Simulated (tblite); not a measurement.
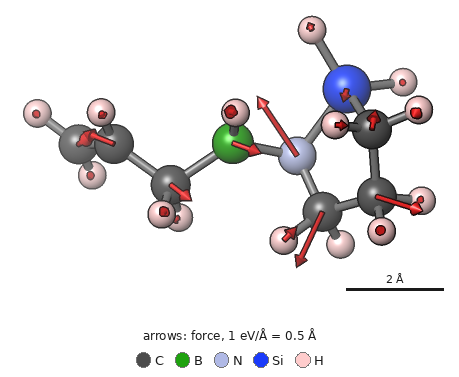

Starting geometry of C$_{6}$H$_{14}$BNSi with the computed forces as red arrows. Style: ball-and-stick. Shown at a tilt.

The calculation used GFN2-xTB geometry optimisation, gas phase (tblite). 

Question: What follows when this structure is relaxed?

Answer: It isn't relaxed: the largest force vector, on the N atom, is 3.10 eV/Å. The final displacements have little in common with the starting forces (cosine between the two patterns 0.07). Over 189 geometry steps the energy falls by 193.7 kJ/mol. An H atom moves most after the best rigid fit: 1.79 Å. By element the largest moves are H 1.79 Å, N 1.05 Å, C 0.85 Å, Si 0.73 Å, B 0.47 Å. Among the contacts that change: B–N 1.521 → 1.396 Å, C–C 1.473 → 1.526 Å, N–Si 1.792 → 1.752 Å, C–N 1.424 → 1.460 Å. Bond angles that change, for instance: B–N–Si 105.2° → 125.6°, B–N–C 105.9° → 123.1°, Si–C–H 107.5° → 114.8°. Groups turn about B–C by about 65°.

The GFN2-xTB geometry optimisation behind this (23 atoms in its input) took 3.2 s (wall time) on one thread of Arm Neoverse N1, with a peak memory of 0.18 GiB. The host was shared, so the time is rough.
